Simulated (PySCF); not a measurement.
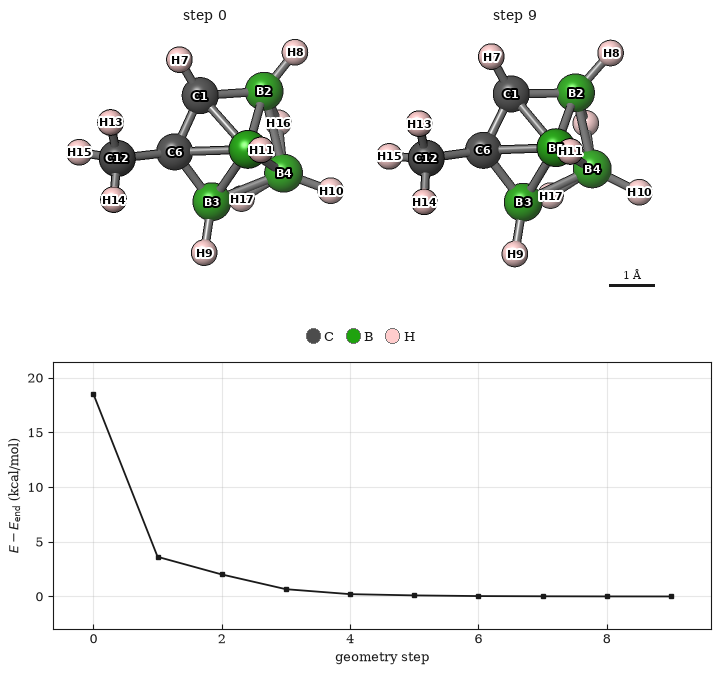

First and last geometry of a relaxation of C3H10B4, with the history of the run. Style: ball-and-stick. Shown at a tilt.

The start comes from GFN2-xTB. Its atoms were then displaced at random by about 0.03 Å.

Theory: PBE0-D3(BJ)/def2-SVP geometry optimisation, gas phase in PySCF. 

> What do the curves and the structures tell?

It converged. After 9 geometry steps the energy has fallen by 18.5 kcal/mol. The largest move after the best rigid fit is that of C1, 0.13 Å. By element the largest moves are C 0.13 Å, H 0.13 Å, B 0.10 Å. Some distances before and after: B2–B4 1.914 → 1.777 Å, B4–H16 1.435 → 1.348 Å, C12–H14 1.023 → 1.099 Å, B2–H8 1.126 → 1.199 Å. Among the angles between lasting bonds that change: B3–B4–H10 138.7° → 128.6°, B5–C1–H7 133.9° → 124.8°, C1–B5–H11 119.5° → 127.6°. Cost: 77 s on 1 thread of Intel(R) Xeon(R) Platinum 8488C, with other jobs on the host.
